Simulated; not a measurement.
# LaBi: infrared and Raman lines

LaBi in the cubic space group F4̄3m; a = 7.296 Å. The modes were computed with PBEsol by linear response (a plane-wave cutoff of 420 eV and 8 × 8 × 8 k-points), at the computed lattice constants. Each line is drawn with a width of 4 cm⁻¹, chosen for the plot; the lines are those of transverse modes, and the longitudinal ones of polar modes lie higher.

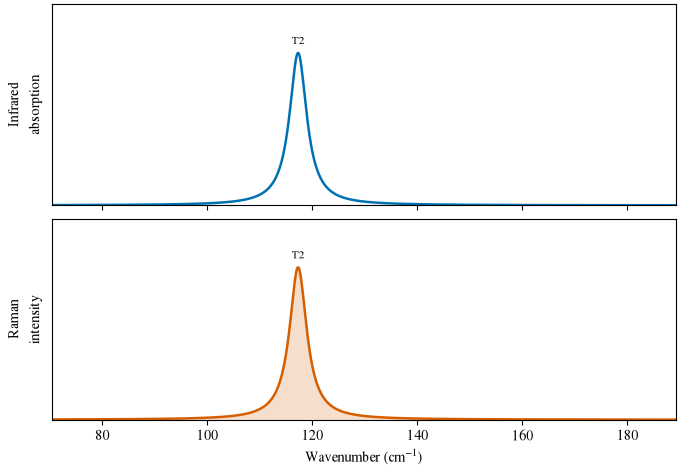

With two atoms in the primitive cell there are 3 optical modes. The two transverse ones lie at 117.3 cm⁻¹; the longitudinal one is lifted by its electric field. The crystal lacks a centre of inversion, which lets a mode appear in both spectra: 117 cm⁻¹. The vibrations raise the dielectric constant from 9.16 (electrons alone) to 12.92. By the Lyddane–Sachs–Teller relation the longitudinal partner of the single infrared mode then lies at 139 cm⁻¹.

The structure was drawn up for calculations; no measured crystal of this kind stands behind it.

Measured cost: 4.5 min on 4 threads of Arm Neoverse N1, shared host (DFPT phonons and Raman tensors, PBEsol, LaBi, 2 atoms, k-mesh 8×8×8, cutoff 420 eV).
